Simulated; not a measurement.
# A thicker film of BaS (001) from two thinner ones

In a field along its normal an insulating film takes a dipole p. Written as a length, p/(ε₀AE), it should grow by 1 − 1/ε for each ångström added.

**Method.** Plane waves with PAW datasets (the program's set soft_2), PBEsol; rocksalt films relaxed at a bulk in-plane lattice constant near the measured one, then held in weak fields of both signs with a dipole correction (A is the cell's area, E the outer field).

```
    run  distance between the outer atoms (Å)  p/(ε₀AE) (Å)
3 units                                 6.212         8.063
5 units                                12.508        13.112
8 units                                21.974             ?
```

**Question.** What value belongs in the row marked “?”, and how far can the other rows tell?

Two rows fix a line: slope = (13.112 − 8.063) / (12.508 − 6.212) = 0.8019, intercept 3.0817. That slope means ε = 1/(1 − 0.8019) = 5.05. At 21.974 it gives 0.8019 × 21.974 + 3.0817 = 20.703 Å, beyond the rows fitted. Rounding of the rows alone allows about ±0.004 Å there; two rows can't show whether the line holds.

The run itself gives 20.680 Å: a miss of −0.023 Å, or 0.1 % of the value. The length is met to within 1 %, though ε is more sensitive than the length: the two thickest films give ε = 4.99.

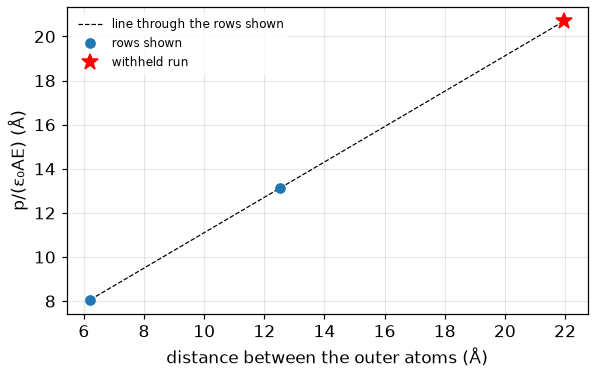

The fit and the withheld run.

Caveats: This is the electronic response alone. A unit is one step of the cut along the normal (a plane, a pair of planes or a cell), and the layers relax along it, away from their bulk spacing where the functional's lattice constant differs from the one held.

Measured cost of this study's runs, whether or not they are used above (PBEsol, BaS, k-mesh 6×6×1, cutoff 420 eV), all on 4 threads of Arm Neoverse V1, shared host:

| run | atoms | runs | wall time |
| --- | --- | --- | --- |
| relaxation of atoms | 6 | 3 | 14 to 17 s each |
| SCF | 6 | 3 | 5.5 to 5.8 s each |
| relaxation of atoms | 10 | 3 | 33 to 37 s each |
| SCF | 10 | 3 | 12 to 14 s each |
| relaxation of atoms | 16 | 3 | 88 to 90 s each |
| SCF and DOS | 16 | 1 | 31 s |
| SCF | 16 | 2 | 35 s each |

[Logs are printed without paths, hosts, clocks, repeated set-up lines and the standing remarks that a program may print on its own settings, such as how far it seeks lower states.]
